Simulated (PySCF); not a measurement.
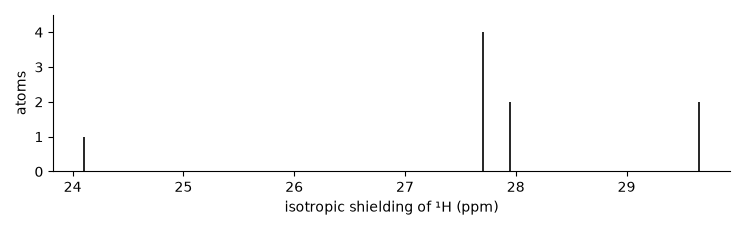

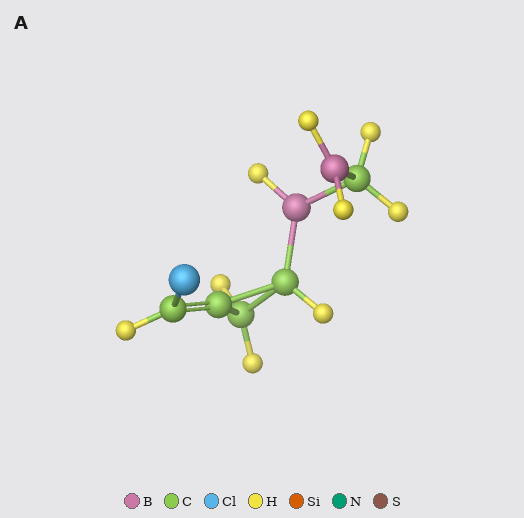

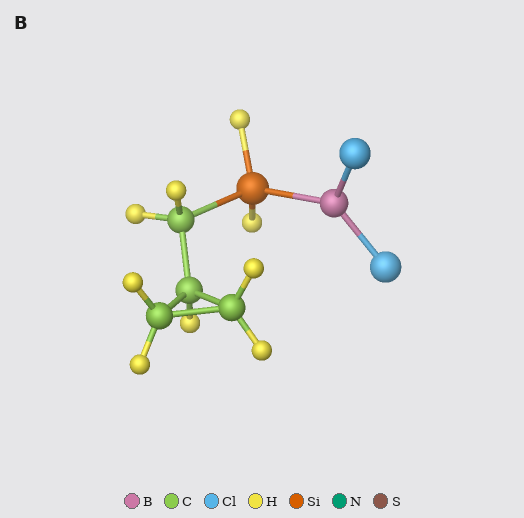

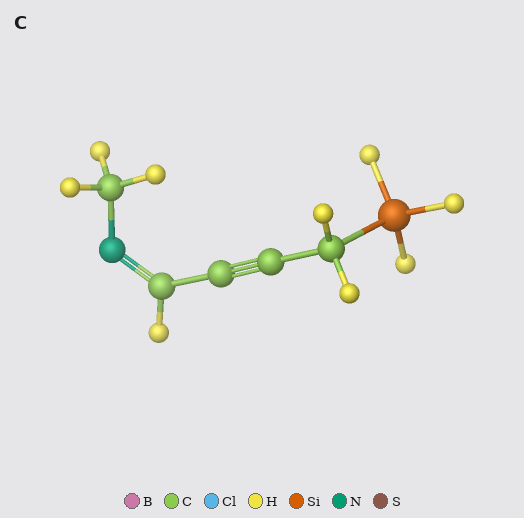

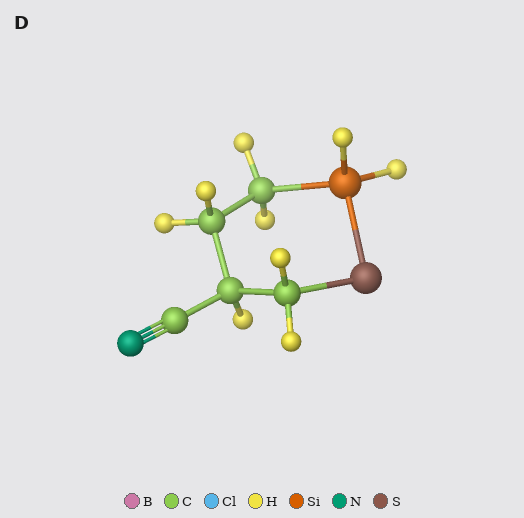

The sticks are computed shieldings of one of the molecules, for one fixed geometry (GFN2-xTB) with near-equal lines merged to their mean. Low shielding means a high chemical shift. Method: GIAO PBE0/pcSseg-1 NMR shielding, non-relativistic, gas phase (PySCF 2.14.0).

Question: Match the spectrum to a structure.

Answer: C, `C/N=C\C#CC[SiH3]`. Its 9 H atoms give lines at 24.10, 27.70 (4 atoms), 27.95 (2 atoms), 29.65 (2 atoms) ppm.

The geometry is semi-empirical. Around B, Si such bond lengths and angles can be off by a tenth of an ångström or more and by several degrees, and values that hang on the shape move with them.

Timing: 4 timed runs behind this (PBE0/pcSseg-1 NMR shielding; inputs of 16 to 17 atoms) took 87 s to 2.1 min of wall time each, on one thread of Intel Xeon at 2.5 GHz or Intel Xeon at 2.7 GHz. The hosts were shared, so the times are rough.
